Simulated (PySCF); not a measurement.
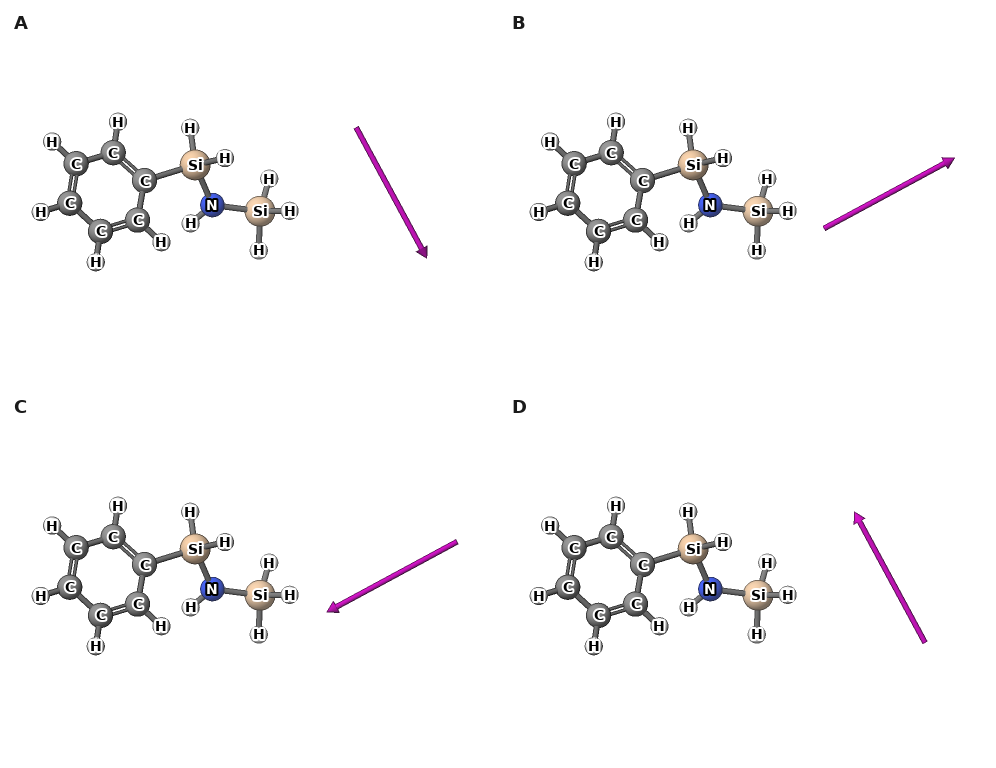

The same molecule four times, each with an arrow. Computed geometry: GFN2-xTB optimisation. No frequency run is at hand to confirm it as a minimum. Level of theory: PBE0/pcSseg-1, gas phase (PySCF 2.14.0).

Which arrow points along the dipole moment, from the negative to the positive end?

C. The dipole moment is 1.27 D.

The geometry is semi-empirical. Around Si such bond lengths and angles can be off by a tenth of an ångström or more and by several degrees, and values that hang on the shape move with them.

Time and hardware: the PBE0/pcSseg-1 NMR shielding run behind this (20 atoms in its input) took 48 s (wall time) on one thread of Arm Neoverse V2, with a peak memory of 0.93 GiB. The host was shared with other jobs.
